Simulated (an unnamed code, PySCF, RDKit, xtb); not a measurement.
**CH4F3NOW: which of the isomers drawn lies lowest?**

A sample of isomers of CH4F3NOW is drawn. Aim: find which of them has the lowest free energy at 298.15 K, then its properties. The sample is small against all isomers, and the most stable one of this formula need not be in it. One structure proposed beforehand is put among the starts (marked given), to see whether the search confirms or beats it.

The funnel: GFN2-xTB relaxations, single points with a density functional, relaxations at PBE0-D4/def2-SVP, harmonic vibrations (at GFN2-xTB), and a last energy at a higher level. All values are calculated.

1 further run of the same task is left out (set aside as unsound or not needed).

## 1. Possible bonding patterns

Isomers were drawn by moving bonds and hydrogen atoms under normal valences; this is a sample, not all of them. O–O, O–halogen and N–halogen bonds and N–N–N chains are not drawn. That gives 1 candidate.

| label | SMILES | spin |
| --- | --- | --- |
| c121 | C[N]=[W]([OH])([F])([F])[F] | singlet |

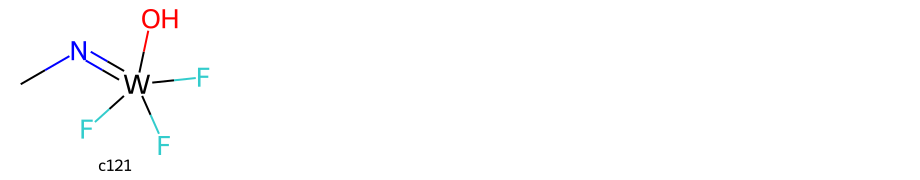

Structural formulas of the candidates.

Candidates are built by distance geometry, with a force field where one applies, in up to four conformers (letters a to d). 6 more come from a given structure, shaken or with two atoms exchanged.

## 2. Cheap relaxation of all starts

All 10 starts are relaxed the same way. One of them, c210 (given structure shaken), in full:

The input, start.xyz:

```xyz
11
c210
C      0.771916    -0.451808     1.109216
F      0.348421     3.011801    -1.121990
F     -1.081172     2.712293     0.111861
F      1.583134     0.711163    -1.684508
N      0.724168     0.607555     0.180353
O     -1.333287    -1.646565    -1.401620
W     -1.278875     0.528776    -1.352244
H     -0.419493    -1.434119     0.759485
H     -0.309591     0.167781     2.569553
H      1.497560    -1.062200     1.399836
H     -1.183724    -2.183456    -1.428657
```

Started as:

```console
$ xtb start.xyz --gfn 2 --opt
```

Output, cut to the lines that bear on the results:

```text
* xtb version 6.7.1
[...]
          :  # basis functions                  38          :
[...]
          :  # electrons                        46          :
[...]
          :  Hamiltonian                  GFN2-xTB          :
[...]
          :  net charge                          0          :
          :  unpaired electrons                  0          :
[...]
   *** convergence criteria satisfied after 169 iterations ***
[...]
   *** GEOMETRY OPTIMIZATION CONVERGED AFTER 38 ITERATIONS ***
[...]
   *** convergence criteria satisfied after 4 iterations ***
[...]
         ::                     SUMMARY                     ::
         :::::::::::::::::::::::::::::::::::::::::::::::::::::
         :: total energy             -28.062631697570 Eh    ::
         :: gradient norm              0.000982374105 Eh/a0 ::
         :: HOMO-LUMO gap              2.800749161713 eV    ::
         ::.................................................::
         :: SCC energy               -28.177917594274 Eh    ::
         :: -> isotropic ES           -0.091551591193 Eh    ::
         :: -> anisotropic ES          0.002417008940 Eh    ::
         :: -> anisotropic XC          0.005516476125 Eh    ::
         :: -> dispersion             -0.006778437126 Eh    ::
         :: repulsion energy           0.115285896704 Eh    ::
         :: add. restraining           0.000000000000 Eh    ::
         :: total charge              -0.000000000000 e     ::
         :::::::::::::::::::::::::::::::::::::::::::::::::::::
[...]
        23        2.0000           -0.3758143             -10.2264 (HOMO)
        24                         -0.2728887              -7.4257 (LUMO)
[...]
     #   Z          covCN         q      C6AA      α(0)
     1   6          3.688    -0.013    20.994     6.558
     2   9          0.758    -0.359    13.015     4.261
     3   9          0.756    -0.354    12.955     4.251
     4   9          0.756    -0.354    12.958     4.252
     5   7          1.792    -0.424    32.010     8.380
     6   8          1.632    -0.504    22.995     6.473
     7  74          3.991     1.460   349.530    41.234
     8   1          0.924     0.060     2.204     2.322
     9   1          0.924     0.066     2.133     2.284
    10   1          0.924     0.066     2.129     2.282
    11   1          0.805     0.356     0.574     1.190
[...]
     #   Z sym  total        # sym  WBO       # sym  WBO       # sym  WBO
 ---------------------------------------------------------------------------
     1   6      3.977 --     5      1.014     9      0.959    10      0.957
                             8      0.957
     2   9      1.089 --     7      0.900
     3   9      1.088 --     7      0.895
     4   9      1.087 --     7      0.894
     5   7      3.364 --     7      2.115     1      1.014
     6   8      2.218 --     7      1.180    11      0.821
     7  74      6.206 --     5      2.115     6      1.180     2      0.900
                             3      0.895     4      0.894
     8   1      0.996 --     1      0.957
     9   1      0.996 --     1      0.959
    10   1      0.996 --     1      0.957
    11   1      0.873 --     6      0.821
[...]
molecular dipole:
                 x           y           z       tot (Debye)
 q only:       -0.365      -1.749       0.618
   full:       -0.643      -1.334      -0.262       3.824
molecular quadrupole (traceless):
[...]
          | TOTAL ENERGY              -28.062631697570 Eh   |
          | GRADIENT NORM               0.000982374105 Eh/α |
          | HOMO-LUMO GAP               2.800749161713 eV   |
           -------------------------------------------------
[...]
```

## 3. The minima found

10 of the 10 relaxations converged; the search merged 5 into others by its test of bonds and energy. 5 distinct structures remain:

| label | start | SMILES after | spin | energy (kcal/mol) | note |
| --- | --- | --- | --- | --- | --- |
| c301 | altered | C[N]=[W]([OH])([F])([F])[F] | singlet | 0.0 |  |
| c425 | altered | [FH].[OH][WH2]1([F])([F])[C][N]1 ‡ | triplet | 61.0 | fell apart |
| c897 | altered | C[N]=[W]([OH])([F])([F])[F] | triplet | 70.1 |  |
| c723 | altered | [NH3][C][W]([OH])([F])([F])[F] ‡ | singlet | 90.5 |  |
| c392 | altered | [CH2][W]([F])([F])([F])[N][OH2] ‡ | singlet | 132.0 |  |

‡ marks the bonded skeleton alone, with all bonds drawn single: no Lewis structure was assigned that passes a check against the bond lengths.

GFN2-xTB has no spin polarisation, so it can't rank spin states and is rough for open shells.

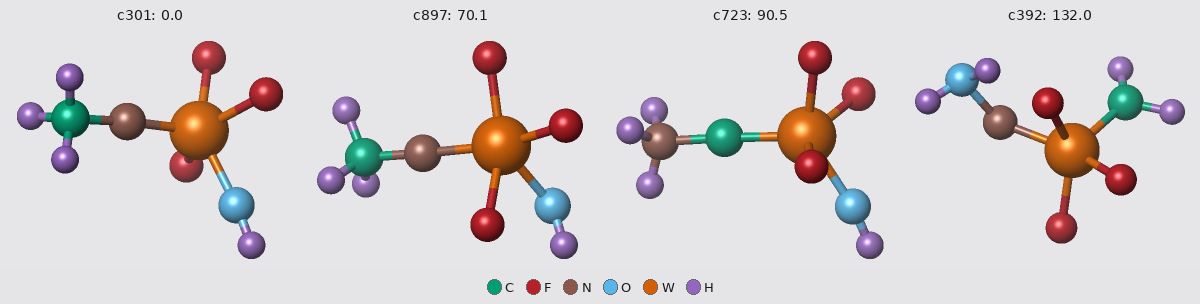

The 4 lowest minima that did not fall apart, with their GFN2-xTB energies in kcal/mol.

## 4. Screening with a density functional

A choice of the minima (the low ones first, few conformers of a pattern, up to a cap) and the lowest that fell apart get a single point at r2SCAN-D4/def2-SVP on the tight-binding geometry. Some singlets are also tried as triplets at the same geometry (label ending in t). The first, c301:

The input, input.yaml:

```yaml
crystal:
  periodic: [false, false, false]
  atoms:
    - symbol: C
      position_ang: [1.086467, -0.822540, 1.841911]
    - symbol: F
      position_ang: [0.532074, 2.416147, -0.768670]
    - symbol: F
      position_ang: [-1.753063, 1.555400, -0.350918]
    - symbol: F
      position_ang: [1.065827, 0.506421, -2.250930]
    - symbol: "N"
      position_ang: [0.576199, -0.119778, 0.699430]
    - symbol: O
      position_ang: [-1.191242, -0.526688, -1.698015]
    - symbol: W
      position_ang: [-0.119892, 0.650011, -0.759564]
    - symbol: H
      position_ang: [0.752024, -1.867009, 1.838336]
    - symbol: H
      position_ang: [0.740007, -0.351911, 2.768190]
    - symbol: H
      position_ang: [2.181567, -0.810320, 1.843914]
    - symbol: H
      position_ang: [-1.722563, -1.223790, -2.100728]
basis:
  gaussian:
    orbitals: def2-SVP
hamiltonian:
  xc: {name: r2SCAN}
  dispersion: d4
output:
  orbitals: {seedname: orbitals}
scf:
  lower_state_search: "off"
```

Started as:

```console
$ dft run input.yaml --threads 2 --pin off --max-ram 6090MiB --events-out events.jsonl --progress --plain --runs-dir runs
```

Output, cut to the lines that bear on the results:

```text
Warning: RAYON_NUM_THREADS=2 ignored (pool sized by the plan → 2); use --threads N
Functional definition: r2SCAN
  name "r2SCAN"
[...]
1456 factors; their error is unknown
[...]
mean field -14606.75530064 eV, -536.7883564841 hartree, gradient 7.4e-6 eV, S^2 0.000000; 0 other end points of the search recorded, 0 dependent functions left out
reference -14606.75532568 eV, -536.7883574042 hartree; 33, 33 occupied and 103, 103 virtual orbitals, 1456 factors
Total energy: -14606.81589375 eV, -536.7905832400 hartree
Checks for a lower state left out: stability, starts, cluster_reference, orbital_swaps, neighbouring_geometries, increment
```

Run time: 3.9 s. Hardware: 2 threads of Arm Neoverse V2, shared host; peak memory 0.17 GiB.

Relative energies in kcal/mol, each column from its lowest structure that stays in one piece:

| label | SMILES | spin | GFN2-xTB | r2SCAN-D4/def2-SVP |
| --- | --- | --- | --- | --- |
| c301 | C[N]=[W]([OH])([F])([F])[F] | singlet | 0.0 | 0.0 |
| c897 | C[N]=[W]([OH])([F])([F])[F] | triplet | 70.1 | 65.5 |
| c723 | [NH3][C][W]([OH])([F])([F])[F] ‡ | singlet | 90.5 | 73.9 |
| c392 | [CH2][W]([F])([F])([F])[N][OH2] ‡ | singlet | 132.0 | 128.9 |
| c723t | [NH3][C][W]([OH])([F])([F])[F] ‡ | triplet | – | 132.4 |
| c392t | [CH2][W]([F])([F])([F])[N][OH2] ‡ | triplet | – | 168.7 |
| c425 | [FH].[OH][WH2]1([F])([F])[C][N]1 ‡ | triplet | 61.0 | 209.9 |

‡ marks the bonded skeleton alone, with all bonds drawn single: no Lewis structure was assigned that passes a check against the bond lengths.

## 5. Third filter: density-functional geometries

3 candidates are relaxed at PBE0-D4/def2-SVP (chosen among the lowest in one piece, with other spins of them). The first, c301:

The input, input.yaml:

```yaml
crystal:
  periodic: [false, false, false]
  atoms:
    - {symbol: C, position_ang: [1.086467, -0.822540, 1.841911]}
    - {symbol: F, position_ang: [0.532074, 2.416147, -0.768670]}
    - {symbol: F, position_ang: [-1.753063, 1.555400, -0.350918]}
    - {symbol: F, position_ang: [1.065827, 0.506421, -2.250930]}
    - {symbol: "N", position_ang: [0.576199, -0.119778, 0.699430]}
    - {symbol: O, position_ang: [-1.191242, -0.526688, -1.698015]}
    - {symbol: W, position_ang: [-0.119892, 0.650011, -0.759564]}
    - {symbol: H, position_ang: [0.752024, -1.867009, 1.838336]}
    - {symbol: H, position_ang: [0.740007, -0.351911, 2.768190]}
    - {symbol: H, position_ang: [2.181567, -0.810320, 1.843914]}
    - {symbol: H, position_ang: [-1.722563, -1.223790, -2.100728]}
basis:
  gaussian: {orbitals: def2-SVP}
total_charge: 0
hamiltonian: {xc: {name: PBE0}, dispersion: d4}
scf: {lower_state_search: "off"}
relax: {f_tol: 0.006}
```

Started as:

```console
$ dft run input.yaml --threads 2 --pin off --max-ram 6090MiB --events-out events.jsonl --progress --plain --runs-dir runs
```

Output, cut to the lines that bear on the results:

```text
Warning: RAYON_NUM_THREADS=2 ignored (pool sized by the plan → 2); use --threads N
[...]
Functional definition: PBE0
  name "PBE0"
[...]
1458 factors; integrals over basis functions are off by at most 3.5e-4 eV
[...]
mean field -14597.84621923 eV, -536.4609537810 hartree, gradient 5.7e-6 eV, S^2 0.000000; 0 other end points of the search recorded, 0 dependent functions left out
[...]
reference -14597.84627407 eV, -536.4609557964 hartree; 33, 33 occupied and 103, 103 virtual orbitals, 1458 factors
relax step   1: F+E_penalty+E_count = -14598.05204938 eV  Δ(F+E_penalty+E_count) = +0.000e0 eV  max|allowed force component| = 2.457e0 eV/Å  Δτ_max = 0.0000 Å  (19 SCF iters, accepted)
[...]
relax step   4: F+E_penalty+E_count = -14598.49272085 eV  Δ(F+E_penalty+E_count) = -4.320e-3 eV  max|allowed force component| = 1.835e-1 eV/Å  Δτ_max = 0.0244 Å  (23 SCF iters, accepted)
[...]
Atom 2 at    -1.677487     1.526630    -0.115100 Å, force    -0.000402     0.000252     0.000188 eV/Å
Atom 3 at     1.232705     0.446212    -2.078433 Å, force     0.000138     0.000095    -0.000575 eV/Å
Atom 4 at     0.458502    -0.153394     0.540401 Å, force    -0.001249     0.002869    -0.002882 eV/Å
Atom 5 at    -1.216668    -0.475620    -1.766113 Å, force     0.000474     0.001459    -0.000207 eV/Å
Atom 6 at    -0.129660     0.712359    -0.808497 Å, force     0.000926    -0.003795     0.001990 eV/Å
Atom 7 at     0.669427    -1.851775     1.714007 Å, force    -0.000354    -0.000205    -0.000488 eV/Å
Atom 8 at     0.637437    -0.298751     2.601247 Å, force    -0.000245     0.000073     0.000071 eV/Å
Atom 9 at     2.089763    -0.765657     1.664792 Å, force     0.000083    -0.000083    -0.000230 eV/Å
Atom 10 at    -1.491910    -1.391294    -1.667451 Å, force     0.000303     0.000276     0.000535 eV/Å
Dipole moment:    -0.013244    -0.929613     0.493909 e Å
Checks for a lower state left out: stability, starts, cluster_reference, orbital_swaps, neighbouring_geometries, increment
```

It took 60 s on 2 threads of Arm Neoverse V2, shared host; peak memory 0.34 GiB.

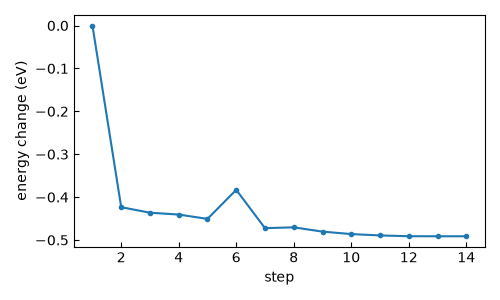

Energy along the run, all evaluated steps.

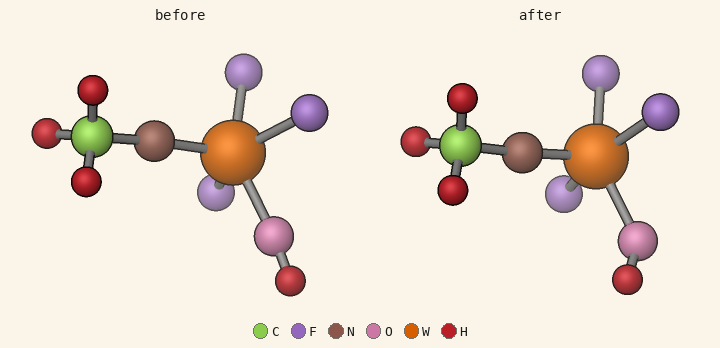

Before and after, at one scale.

After the run. Bond lengths: C1–N5 1.414 Å, F2–W7 1.887 Å, F3–W7 1.881 Å, F4–W7 1.881 Å, N5–W7 1.707 Å, O6–W7 1.873 Å, C1–H8 1.102 Å, C1–H9 1.102 Å, C1–H10 1.102 Å, O6–H11 0.961 Å. Some angles: C1–N5–W7 176.4°, F2–W7–F3 83.8°, F2–W7–F4 83.8°, F2–W7–N5 107.1°, F2–W7–O6 146.5°, F3–W7–F4 154.9°, F3–W7–N5 102.2°, F3–W7–O6 89.2°, F4–W7–N5 102.2°, F4–W7–O6 89.2°.

## 6. Ranking at PBE0-D4/def2-SVP

| label | spin | r2SCAN-D4/def2-SVP (kcal/mol) | PBE0-D4/def2-SVP, relaxed (kcal/mol) | time |
| --- | --- | --- | --- | --- |
| c301 | singlet | 0.0 | 0.0 | 60 s |
| c897 | triplet | 65.5 | 63.6 | 3.3 min |
| c723 | singlet | 73.9 | 66.0 | 2.8 min |

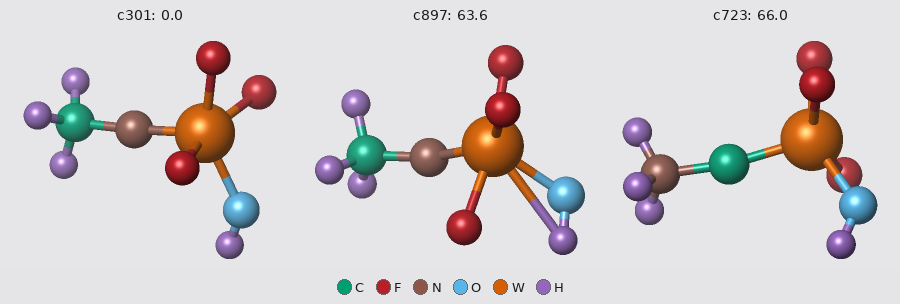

The relaxed structures, with energies at PBE0-D4/def2-SVP in kcal/mol.

## 7. Harmonic analysis of the finalists

The lowest few go on as finalists. In this search the thermal terms come from GFN2-xTB at its own nearest minimum. The first, c301:

The input, start.xyz:

```xyz
11
c301
C      0.988215    -0.797187     1.682922
F      0.587079     2.454419    -0.704819
F     -1.677487     1.526630    -0.115100
F      1.232705     0.446212    -2.078433
N      0.458502    -0.153394     0.540401
O     -1.216668    -0.475620    -1.766113
W     -0.129660     0.712359    -0.808497
H      0.669427    -1.851775     1.714007
H      0.637437    -0.298751     2.601247
H      2.089763    -0.765657     1.664792
H     -1.491910    -1.391294    -1.667451
```

Started as:

```console
$ xtb start.xyz --gfn 2 --ohess tight
```

Output, cut to the lines that bear on the results:

```text
* xtb version 6.7.1
[...]
          :  # basis functions                  38          :
[...]
          :  # electrons                        46          :
[...]
          :  Hamiltonian                  GFN2-xTB          :
[...]
          :  net charge                          0          :
          :  unpaired electrons                  0          :
[...]
   *** convergence criteria satisfied after 24 iterations ***
[...]
   *** GEOMETRY OPTIMIZATION CONVERGED AFTER 18 ITERATIONS ***
[...]
   *** convergence criteria satisfied after 4 iterations ***
[...]
         ::                     SUMMARY                     ::
         :::::::::::::::::::::::::::::::::::::::::::::::::::::
         :: total energy             -28.062633829116 Eh    ::
         :: gradient norm              0.000469933920 Eh/a0 ::
         :: HOMO-LUMO gap              2.802304536596 eV    ::
         ::.................................................::
         :: SCC energy               -28.178115574231 Eh    ::
         :: -> isotropic ES           -0.091571322343 Eh    ::
         :: -> anisotropic ES          0.002421993929 Eh    ::
         :: -> anisotropic XC          0.005512982314 Eh    ::
         :: -> dispersion             -0.006778915932 Eh    ::
         :: repulsion energy           0.115481745115 Eh    ::
         :: add. restraining           0.000000000000 Eh    ::
         :: total charge              -0.000000000000 e     ::
         :::::::::::::::::::::::::::::::::::::::::::::::::::::
[...]
        23        2.0000           -0.3757713             -10.2253 (HOMO)
        24                         -0.2727888              -7.4230 (LUMO)
[...]
molecular dipole:
                 x           y           z       tot (Debye)
 q only:       -0.298      -1.786       0.546
   full:       -0.673      -1.317      -0.269       3.822
molecular quadrupole (traceless):
[...]
          | TOTAL ENERGY              -28.062633830019 Eh   |
          | TOTAL ENTHALPY            -27.994064894432 Eh   |
          | TOTAL FREE ENERGY         -28.043276676186 Eh   |
          | GRADIENT NORM               0.000470362960 Eh/α |
[...]
```

## 8. Zero-point energy and free-energy terms

As xtb prints them, at 298.15 K, with its own treatment of low modes:

| label | SMILES | spin | lowest mode (cm⁻¹) | zero-point (kcal/mol) | G − E (kcal/mol) |
| --- | --- | --- | --- | --- | --- |
| c301 | C[N]=[W]([OH])([F])([F])[F] | singlet | 17 | 35.5 | 12.1 |
| c897 | [CH3][N][W]([OH])([F])([F])[F] ‡ | triplet | 23 | 34.2 | 10.3 |
| c723 | [NH3][C][W]([OH])([F])([F])[F] ‡ | singlet | 26i | 35.6 | 12.8 |

‡ marks the bonded skeleton alone, with all bonds drawn single: no Lewis structure was assigned that passes a check against the bond lengths.

c723 keeps an imaginary mode, a small one that points to a nearly free motion; the harmonic terms are rough for it.

## 9. Last filter: a higher level

Each finalist gets a single point at CCSD(T)/def2-SVP + MP2/def2-TZVPP - MP2/def2-SVP.

c301, CCSD(T)/def2-SVP:

The input, input.yaml:

```yaml
crystal:
  periodic: [false, false, false]
  atoms:
    - {symbol: C, position_ang: [0.988215, -0.797187, 1.682922]}
    - {symbol: F, position_ang: [0.587079, 2.454419, -0.704819]}
    - {symbol: F, position_ang: [-1.677487, 1.526630, -0.115100]}
    - {symbol: F, position_ang: [1.232705, 0.446212, -2.078433]}
    - {symbol: "N", position_ang: [0.458502, -0.153394, 0.540401]}
    - {symbol: O, position_ang: [-1.216668, -0.475620, -1.766113]}
    - {symbol: W, position_ang: [-0.129660, 0.712359, -0.808497]}
    - {symbol: H, position_ang: [0.669427, -1.851775, 1.714007]}
    - {symbol: H, position_ang: [0.637437, -0.298751, 2.601247]}
    - {symbol: H, position_ang: [2.089763, -0.765657, 1.664792]}
    - {symbol: H, position_ang: [-1.491910, -1.391294, -1.667451]}
basis:
  gaussian:
    orbitals: def2-SVP
correlation:
  method: ccsd_t
  frozen_orbitals: {C: 1, "N": 1, F: 1, O: 1, W: 0, H: 0}
```

Started as:

```console
$ dft run input.yaml --threads 2 --pin off --max-ram 6090MiB --events-out events.jsonl --progress --plain --runs-dir runs
```

Output, cut to the lines that bear on the results:

```text
Warning: RAYON_NUM_THREADS=2 ignored (pool sized by the plan → 2); use --threads N
Functional definition: HF
  name "HF"
[...]
1322 factors; integrals over basis functions are off by at most 1.6e-3 eV
[...]
mean field -14530.76770152 eV, -533.9958637228 hartree, gradient 1.8e-6 eV, S^2 0.000000; 0 other end points of the search recorded, 0 dependent functions left out
6 core orbitals not correlated: weight in the atoms' cores, before any rotation towards them, 1.000 or more for the frozen orbitals, at most 0.000 for the correlated occupied ones
reference -14530.76770152 eV, -533.9958637228 hartree; 27, 27 occupied and 103, 103 virtual orbitals, 1322 factors
second order -39.23417445 eV of doubles, -0.00000000 eV of singles
cycle   1  -36.72481572 eV  change     2.5e0 eV  update   2.6e-1
[...]
cycle  12  -38.53245890 eV  change    1.6e-5 eV  update   1.1e-5
perturbative correction -1.36999211 eV, -0.0503462815 hartree
Total energy: -14570.67015253 eV, -535.4622517506 hartree
```

Wall time 98 s (2 threads of Arm Neoverse V2, shared host); peak memory 1.3 GiB.

## 10. c301 at MP2/def2-TZVPP

The input, input.yaml:

```yaml
crystal:
  periodic: [false, false, false]
  atoms:
    - symbol: C
      position_ang: [0.988215, -0.797187, 1.682922]
    - symbol: F
      position_ang: [0.587079, 2.454419, -0.704819]
    - symbol: F
      position_ang: [-1.677487, 1.526630, -0.115100]
    - symbol: F
      position_ang: [1.232705, 0.446212, -2.078433]
    - symbol: "N"
      position_ang: [0.458502, -0.153394, 0.540401]
    - symbol: O
      position_ang: [-1.216668, -0.475620, -1.766113]
    - symbol: W
      position_ang: [-0.129660, 0.712359, -0.808497]
    - symbol: H
      position_ang: [0.669427, -1.851775, 1.714007]
    - symbol: H
      position_ang: [0.637437, -0.298751, 2.601247]
    - symbol: H
      position_ang: [2.089763, -0.765657, 1.664792]
    - symbol: H
      position_ang: [-1.491910, -1.391294, -1.667451]
basis:
  gaussian:
    orbitals: def2-TZVPP
total_charge: 0
correlation:
  method: mp2
  frozen_orbitals: {C: 1, "N": 1, F: 1, O: 1, W: 0, H: 0}
```

Started as:

```console
$ dft run input.yaml --threads 2 --pin off --max-ram 6090MiB --events-out events.jsonl --progress --plain --runs-dir runs
```

Output:

```text
Warning: RAYON_NUM_THREADS=2 ignored (pool sized by the plan → 2); use --threads N
[... 2 set-up lines as earlier in the session ...]
  exchange = exact_x
  correlation = 0
1906 factors; integrals over basis functions are off by at most 1.2e-3 eV
mean field evaluation 1: about -14535.9822 eV, gradient 8.1e1 eV
mean field evaluation 2: about -14536.2906 eV, gradient 8.2e1 eV
mean field evaluation 4: about -14547.2681 eV, gradient 1.4e1 eV
mean field evaluation 8: about -14547.6603 eV, gradient 1.2e0 eV
mean field evaluation 16: about -14547.6637 eV, gradient 4.6e-6 eV
mean field -14547.66370849 eV, -534.6167805264 hartree, gradient 4.6e-6 eV, S^2 0.000000; 0 other end points of the search recorded, 0 dependent functions left out
6 core orbitals not correlated: weight in the atoms' cores, before any rotation towards them, 1.000 or more for the frozen orbitals, at most 0.000 for the correlated occupied ones
reference -14547.66370849 eV, -534.6167805264 hartree; 27, 27 occupied and 265, 265 virtual orbitals, 1906 factors
second order -51.33137389 eV of doubles, -0.00000000 eV of singles
Total energy: -14598.99508238 eV, -536.5031737234 hartree
```

Run time: 13 s. Hardware: 2 threads of Arm Neoverse V2, shared host; peak memory 0.9 GiB.

(Part 1 of 2 ends here.)
